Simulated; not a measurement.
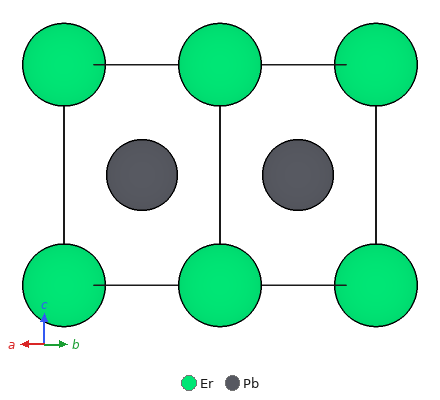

The structure, seen along [110]; the drawing may span several cells.

Structure (in its standard cell), the input geometry of an electronic-structure calculation (not necessarily at equilibrium):

```
Er Pb
1.0
     4.81294    0.00000    0.00000
     0.00000    4.81294    0.00000
     0.00000    0.00000    4.81294
Er Pb
1 3
Direct
  0.00000 0.00000 0.00000
  0.00000 0.50000 0.50000
  0.50000 0.50000 0.00000
  0.50000 0.00000 0.50000
```

Q: What does the kinematic electron diffraction pattern along [110] look like at 80 kV (B = 0.5 Å²)?

A: The spots form a rectangular net whose two shortest vectors correspond to d = 4.81 Å and 3.40 Å, 90.0° apart. They are 0 0 1 (weak) and 1 -1 0 (weak). The pattern has symmetry 2mm. No reflection of this zone is absent.

Strongest reflections with d > 1.14 Å, one of each family (|F|² from tabulated Gaussian fits of the electron scattering factors, times a small damping for the curvature of the Ewald sphere):

```csv
hkl,d (Å),I (strongest = 100)
1 -1 1,2.779,100
0 0 2,2.406,81
2 -2 0,1.702,45
1 -1 3,1.451,32
2 -2 2,1.389,29
0 0 4,1.203,21
```

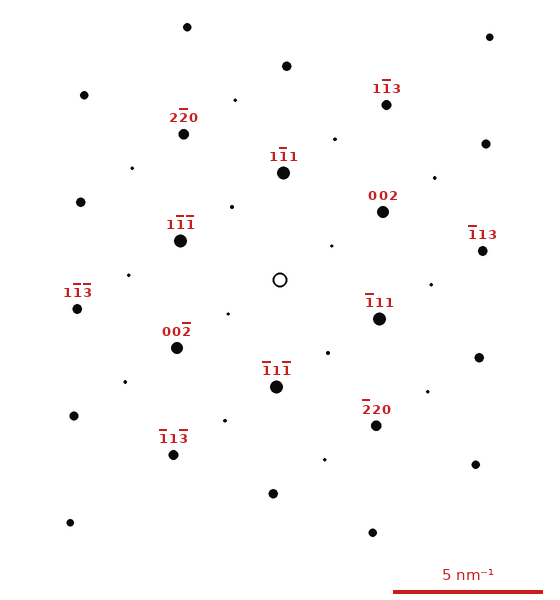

Calculated pattern, seen from the source side with [110] pointing towards the source.

Run time: the PBEsol single point behind this (4 atoms in its input) took 26 s on 4 threads (processor not recorded). Launch command: `dft run input.yaml --threads 4 --pin off --max-ram 4096MiB --backend cpu --events-out ev --progress --plain --runs-dir out`. The program was a development build.
